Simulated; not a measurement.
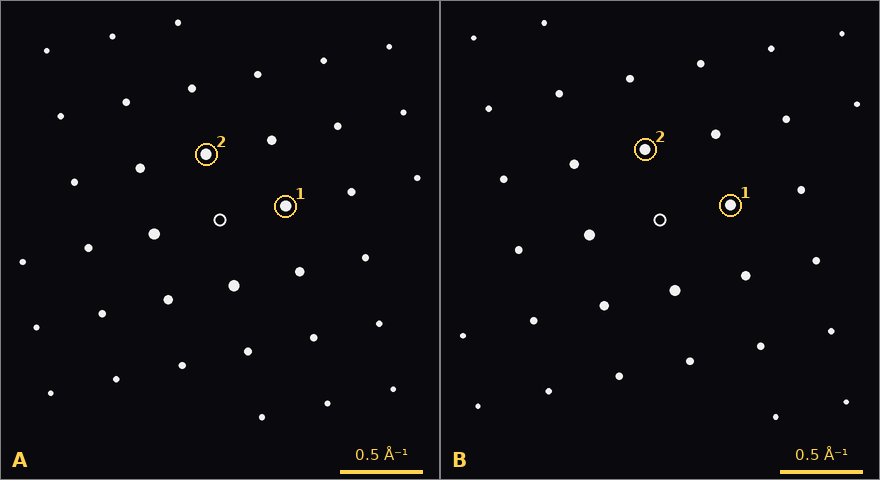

Kinematic electron diffraction patterns (200 kV, B = 0.5 Å², same scale) along [110] of the run's own cell, for the start and the end of one relaxation of AsPt2 with the program, DFT PBE, scalar-relativistic, plane waves, PAW. k mesh 18×18×18. The start is a generated model structure, and the relaxation ends in the nearest stationary point of its symmetry, not necessarily the ground state. Spot 1 is -1 1 0 and spot 2 is 0 0 1 in both.

Start structure:

```yaml
crystal:
  lattice:
    - [-1.71390, 1.71390, 4.20442]
    - [1.71390, -1.71390, 4.20442]
    - [1.71390, 1.71390, -4.20442]
  atoms:
    - { symbol: As, position: [0.00000, 0.00000, 0.00000] }
    - { symbol: Pt, position: [0.66500, 0.66500, 0.00000] }
    - { symbol: Pt, position: [0.33500, 0.33500, 0.00000] }
```

Which pattern belongs to the start structure, and which to the relaxed one?

Answer. A is the start: its cell gives d(1) = 2.424 Å, d(2) = 2.424 Å and an angle of 90.0°. B is the relaxed structure, with d(1) = 2.256 Å (-6.9 %), d(2) = 2.256 Å (-6.9 %) and 90.0°.

Summarise the relaxation behind the change.

Answer. The volume changed by -1.6 % to 16.21 Å³ an atom; with the mean shift removed, the atoms moved by up to 0.11 Å relative to the cell; the space group stayed I4/mmm (No. 139); the free energy fell by 56 meV an atom. Relaxed cell: a = 5.282 Å, b = 5.282 Å, c = 5.282 Å, α = 144.84°, β = 144.84°, γ = 50.58°.

Run time: the PBE cell relaxation behind this (3 atoms in its input) took 5.4 min on one thread of Intel Xeon Platinum 8488C (Sapphire Rapids), with a peak memory of 0.81 GiB. Launch command: `dft run input.yaml --threads 1 --pin off --max-ram 2560MiB --backend cpu --events-out ev --progress --plain --runs-dir out`. The host was shared with other jobs. The program was a development build.
